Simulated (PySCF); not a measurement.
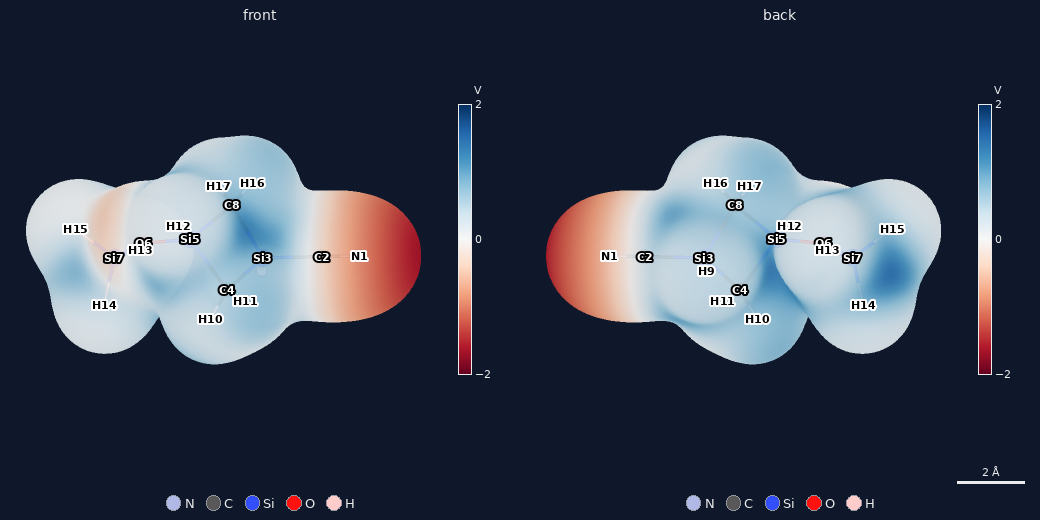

The picture shows: C3H9NOSi3. The electrostatic potential painted on the density surface at 0.001 e/bohr³, seen from the front and from behind; red is negative and blue positive.

Geometry: GFN2-xTB.

Level of theory: PBE0/pcSseg-1, SCF density, gas phase, non-relativistic in PySCF.

| atom | x (Å) | y (Å) | z (Å) |
| --- | --- | --- | --- |
| N | -4.5712 | 0.1783 | 0.1618 |
| C | -3.4614 | -0.0630 | 0.0096 |
| Si | -1.6471 | -0.4402 | -0.2293 |
| C | -0.6553 | 1.0930 | -0.8049 |
| Si | 0.5023 | 0.9528 | 0.7197 |
| O | 1.9410 | 0.3176 | 0.3188 |
| Si | 2.8562 | -0.7294 | -0.5145 |
| C | -0.6727 | -0.3946 | 1.4187 |
| H | -1.5772 | -1.6541 | -1.0470 |
| H | -0.1693 | 1.0014 | -1.7724 |
| H | -1.2432 | 2.0066 | -0.8318 |
| H | 0.8527 | 2.1281 | 1.5036 |
| H | 2.1330 | -1.9964 | -0.6433 |
| H | 3.1009 | -0.1350 | -1.8276 |
| H | 4.0651 | -0.8579 | 0.2916 |
| H | -1.2643 | -0.0676 | 2.2698 |
| H | -0.1963 | -1.3276 | 1.7069 |

Question: Which sites attract a positive test charge, and which a negative one?

Answer: A positive charge is drawn to the negative regions and a negative charge to the positive ones. The most negative region (about −1.6 V) lies over N1, the most positive (about +1.4 V) over Si3, Si5 and Si7. N1 is a likely acceptor of a hydrogen bond.

Question: How polar is the molecule by this calculation?

Answer: Its dipole moment is 3.89 D.

Timing: the PBE0/pcSseg-1 NMR shielding run behind this (17 atoms in its input) needed 50 s (wall time) on one thread of Intel Xeon Platinum 8559C, with a peak memory of 0.93 GiB. The host was shared, so the time is rough.
